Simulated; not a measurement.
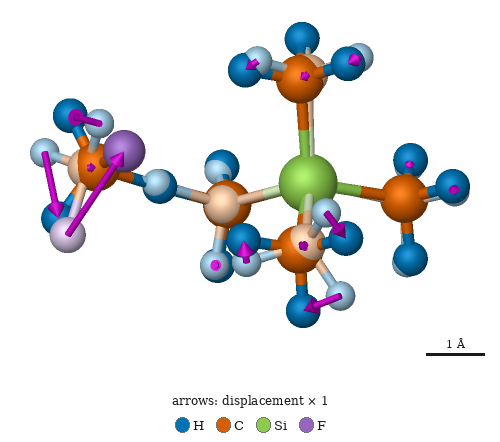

This is a constrained relaxation of C$_{5}$H$_{14}$FSi (multiplicity 2). The starting structure is drawn faded, the final one solid; purple arrows show the displacements, at their true length. The two geometries are superimposed by the best rigid fit.

The picture is a ball-and-stick view, seen at a tilt.

The reaction that was planned forms H1–C7 and breaks H1–C2 (atoms numbered from 1 in input order).

Level of theory: UKS PBE0-D4/def2-SVP.

Input file:
```yaml
crystal:
  periodic: [false, false, false]
  atoms:
    - {symbol: H, position_ang: [-0.813200, 1.542100, 0.787200]}
    - {symbol: C, position_ang: [-1.309000, 0.262700, 0.532800]}
    - {symbol: Si, position_ang: [0.051200, -0.743800, -0.301100]}
    - {symbol: C, position_ang: [1.519400, -0.931300, 0.903900]}
    - {symbol: C, position_ang: [0.609100, 0.165400, -1.884600]}
    - {symbol: C, position_ang: [-0.625200, -2.469800, -0.781100]}
    - {symbol: C, position_ang: [-0.361000, 2.815900, 1.131900]}
    - {symbol: F, position_ang: [0.115600, 2.702700, 2.396800]}
    - {symbol: H, position_ang: [-2.185400, 0.478700, -0.065500]}
    - {symbol: H, position_ang: [-1.599800, -0.067400, 1.522600]}
    - {symbol: H, position_ang: [1.474400, -1.872100, 1.443900]}
    - {symbol: H, position_ang: [1.527200, -0.134000, 1.640400]}
    - {symbol: H, position_ang: [2.471000, -0.901300, 0.382100]}
    - {symbol: H, position_ang: [1.330300, -0.422700, -2.444200]}
    - {symbol: H, position_ang: [1.076000, 1.117700, -1.651900]}
    - {symbol: H, position_ang: [-0.229400, 0.365400, -2.544700]}
    - {symbol: H, position_ang: [-1.443000, -2.388800, -1.490200]}
    - {symbol: H, position_ang: [-0.996300, -3.001000, 0.089900]}
    - {symbol: H, position_ang: [0.147200, -3.081800, -1.236500]}
    - {symbol: H, position_ang: [0.447300, 3.068300, 0.454200]}
    - {symbol: H, position_ang: [-1.206500, 3.495200, 1.114300]}
basis:
  gaussian: {orbitals: def2-SVP}
magnetization: {spin_polarized: true, initial_magnetization: 1}
hamiltonian: {xc: pbe0, dispersion: d4}
relax: {f_tol: 0.08, max_steps: 120, escape_saddle: false, constraints: [{distance: [0, 6]}, {distance: [0, 1]}]}
```

Q: What happened in the run?

A: The largest move after the best rigid fit is that of F8, 1.86 Å. Largest moves by element: F 1.86 Å, H 1.40 Å, C 0.18 Å, Si 0.05 Å. Near-neighbour distances that change, for instance: Si3–C6 1.915 → 1.887 Å, Si3–C4 1.909 → 1.881 Å, C2–H10 1.083 → 1.100 Å, C4–H11 1.086 → 1.102 Å. Among the angles between lasting bonds that change: H1–C2–Si3 108.3° → 104.7°, H1–C7–H21 108.4° → 106.1°. Among other motions, groups turn about Si3–C4 by about 35°. The optimiser took 21 steps. The run took about 30 s of wall time on a shared GPU.
